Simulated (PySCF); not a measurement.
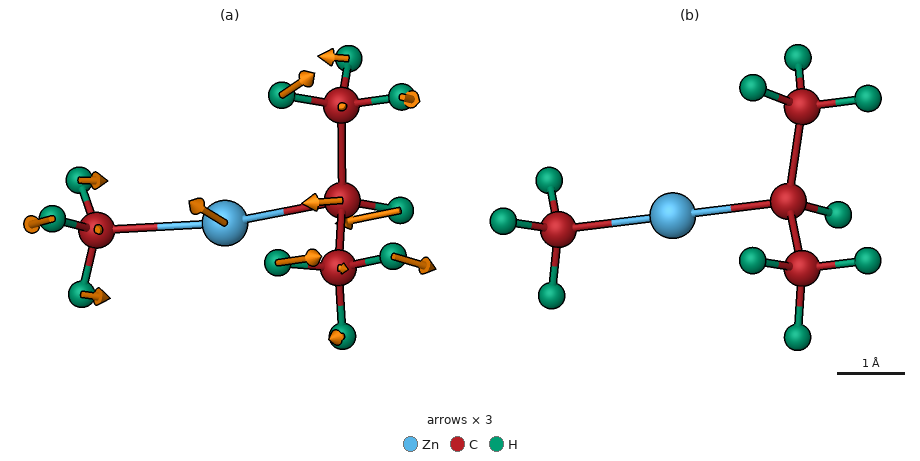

The structure of C4H10Zn before (left) and after (right) a relaxation, at one scale. The orange arrows give the displacements, magnified 3 times.

A ball-and-stick model, seen at a tilt.

The start comes from GFN2-xTB. Its atoms were then displaced at random by about 0.03 Å.

These are results of PySCF 2.14.0, density-fitted response routines, PBE0-D3(BJ)/def2-SVP geometry optimisation, gas phase, not measurements. 

What changed between the two?

An H atom moves most after the best rigid fit: 0.38 Å. By element the largest moves are H 0.38 Å, Zn 0.33 Å, C 0.23 Å. Among the contacts that change: C–Zn 2.087 → 1.970 Å, C–H 1.202 → 1.102 Å, C–Zn 2.030 → 1.950 Å, C–H 1.044 → 1.104 Å. Bond angles that change, for instance: C–Zn–C 165.1° → 179.9°, H–C–H 116.7° → 106.4°, Zn–C–H 114.4° → 105.6°. The energy falls by 66.8 kJ/mol in 7 geometry steps. Cost: 73 s on 1 thread of Arm Neoverse V1 (shared host).
